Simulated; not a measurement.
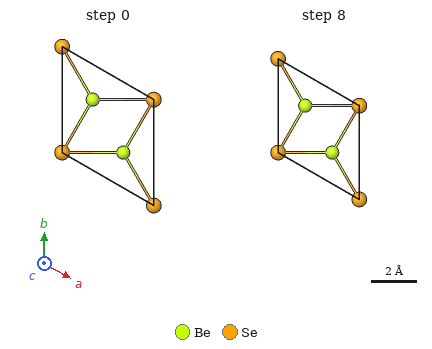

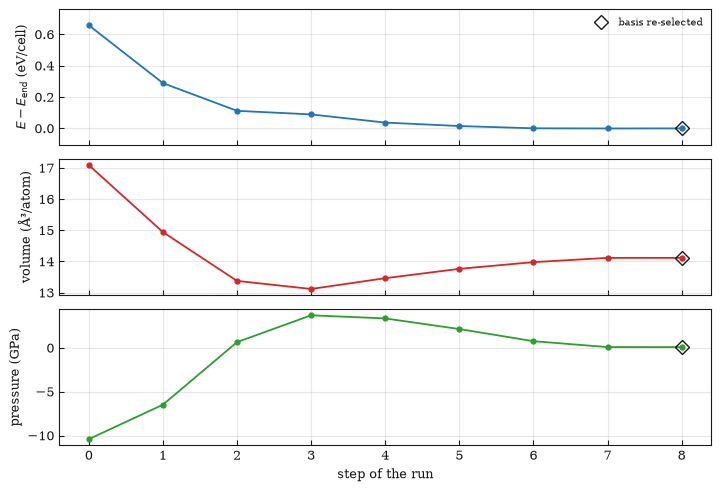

First and last geometry of a relaxation of crystalline Be2Se (a generated structure, set up in P6/mmm) (coarse preliminary run), with the history of the run. The picture is a ball-and-stick view of the cell of the calculation, seen along the c axis.

Method: DFT PBE, scalar-relativistic, plane waves, PAW.

Input file:
```yaml
crystal:
  lattice:
    - [4.73434052, 0.0, 0.0]
    - [-2.36717026, 4.10005916, 0.0]
    - [0.0, 0.0, 2.64144475]
  atoms:
    - { symbol: Be, position: [0.33333333, 0.66666667, 0.5] }
    - { symbol: Be, position: [0.66666667, 0.33333333, 0.5] }
    - { symbol: Se, position: [0.0, 0.0, 0.5] }
basis:
  ecutwfc: 420
kpoints:
  mp_grid: { grid: [6, 6, 6] }
hamiltonian:
  xc: pbe
scf:
  occupations: { method: gaussian, width: 0.1 }
  lower_state_search: "off"
output:
  forces: true
  stress: true
  eigenvalues: true
relax:
  adjacent_minimum: "off"
  f_tol: 0.04
  max_steps: 70
  cell: { stress_tol: 0.4 }
```

Run as
```bash
dft run input.yaml --threads 1 --pin off --max-ram 2560MiB --backend cpu --events-out ev --progress --plain --runs-dir out
```

Question: Read the history and describe the run.

Answer: It converged. After 7 accepted moves (8 points after the start) the energy has fallen by 0.658 eV per cell of the calculation. All forces vanish by symmetry, so only the cell relaxes. Pressure: −10.41 GPa at the start and 0.09 GPa at the end. At 1 point the geometry stayed and the basis and grid were re-selected for the new cell (energy shift of 0.5 meV per cell of the calculation at most each time). The atoms keep their places relative to the cell (all moves are under 0.005 Å). Cell: a = b 4.734 → 4.191 Å (−11.5 %), c 2.641 → 2.784 Å (+5.4 %). Volume −17.4 %. Some distances before and after: Be1–Se3 2.733 → 2.420 Å, Se3–Se3 2.641 → 2.784 Å. The space group stays P6/mmm (No. 191). The run took 9.2 s on 1 thread of AMD EPYC 7R43 64-Core Processor (Zen 3) (shared host), peak memory 0.38 GiB.

Limits of the set-up: the k-point mesh may be coarse for a cell with partly filled bands.
